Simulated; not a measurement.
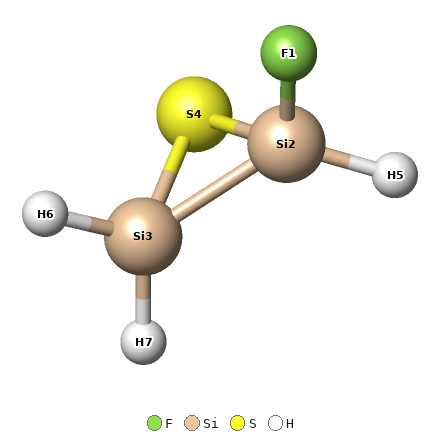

The system is FH₃SSi₂ (SMILES F[SiH]1[SiH2]S1) with the probe H; the picture shows it without the atoms that are moved over the map. The probe is moved over a plane parallel to the molecule's main plane, 3.68 Å above it. The first coordinate is: x of the probe's H atom; the second: y of the probe's H atom. Nothing is relaxed (molecule and probe rigid). The grid has 13 × 9 points. All energies are given in kJ/mol relative to molecule and probe far apart, each relaxed in its own basis (no counterpoise correction). Level of theory: UKS PBE0-D4/def2-SVP.

Range: x of the probe's H atom from −3.96 to 3.96 Å; y of the probe's H atom from −2.64 to 2.64 Å.

Predict the map.

The lowest grid point is at x of the probe's H atom = −1.32 Å, y of the probe's H atom = 0.66 Å [nearest 1 H at 2.97 Å], −2.43 kJ/mol from molecule and probe far apart, each relaxed in its own basis (no counterpoise correction). The bottom of the well lies between grid points, at about x of the probe's H atom = −1.55 Å, y of the probe's H atom = 0.08 Å, about 0.11 kJ/mol lower on the interpolated surface. The highest grid point, x of the probe's H atom = 0.66 Å, y of the probe's H atom = 0.00 Å [nearest 1 H at 1.73 Å], lies 7.34 kJ/mol above the lowest. Fitted over the points near the minimum, the curvatures are about 0.0057 and 0.032 eV/Å² along the soft and the stiff direction.

| y of the probe's H atom ↓, x of the probe's H atom → | −3.96 | −3.30 | −2.64 | −1.98 | −1.32 | −0.66 | 0.00 | 0.66 | 1.32 | 1.98 | 2.64 | 3.30 | 3.96 |
| --- | --- | --- | --- | --- | --- | --- | --- | --- | --- | --- | --- | --- | --- |
| 2.64 | −0.63 | −0.79 | −0.94 | −1.13 | −1.38 | −1.55 | −1.54 | −1.39 | −1.19 | −0.99 | −0.75 | −0.53 | −0.34 |
| 1.98 | −0.74 | −0.92 | −1.09 | −1.41 | −1.85 | −2.04 | −1.75 | −1.27 | −1.04 | −1.04 | −0.97 | −0.74 | −0.48 |
| 1.32 | −0.81 | −1.04 | −1.30 | −1.75 | −2.24 | −2.02 | −0.67 | 0.67 | 0.68 | −0.23 | −0.88 | −0.89 | −0.61 |
| 0.66 | −0.85 | −1.18 | −1.59 | −2.14 | −2.43 | −1.31 | 1.60 | 3.76 | 3.16 | 1.13 | −0.48 | −0.93 | −0.72 |
| 0.00 | −0.82 | −1.24 | −1.75 | −2.33 | −2.43 | −0.73 | 2.85 | 4.91 | 3.80 | 1.61 | −0.26 | −0.92 | −0.75 |
| −0.66 | −0.74 | −1.15 | −1.69 | −2.20 | −2.34 | −1.04 | 1.79 | 3.47 | 2.68 | 1.00 | −0.45 | −0.92 | −0.72 |
| −1.32 | −0.62 | −0.99 | −1.45 | −1.90 | −2.18 | −1.71 | −0.24 | 0.97 | 0.83 | −0.07 | −0.79 | −0.89 | −0.63 |
| −1.98 | −0.48 | −0.79 | −1.17 | −1.53 | −1.83 | −1.87 | −1.44 | −0.88 | −0.71 | −0.86 | −0.92 | −0.75 | −0.49 |
| −2.64 | −0.36 | −0.58 | −0.85 | −1.13 | −1.36 | −1.49 | −1.44 | −1.25 | −1.07 | −0.93 | −0.75 | −0.54 | −0.35 |

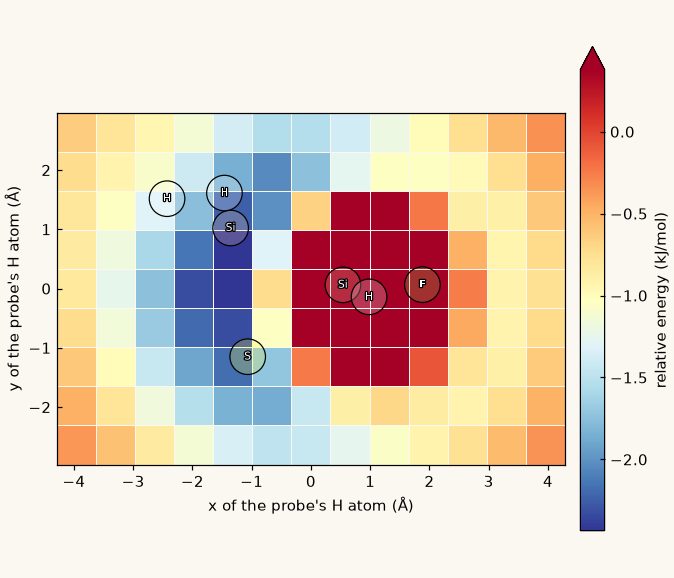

The picture shows one coloured cell a grid point, labelled circles for the molecule's atoms, projected on the plane, one colour for all values above the top of the scale.

Each point was launched as `dft run input.yaml --threads 1 --pin off --max-ram 2560MiB --backend cpu --events-out ev --progress --plain --runs-dir out`. Time for the 117 points that were run: 14 min on 1 thread of Arm Neoverse V1, with other jobs on the host.
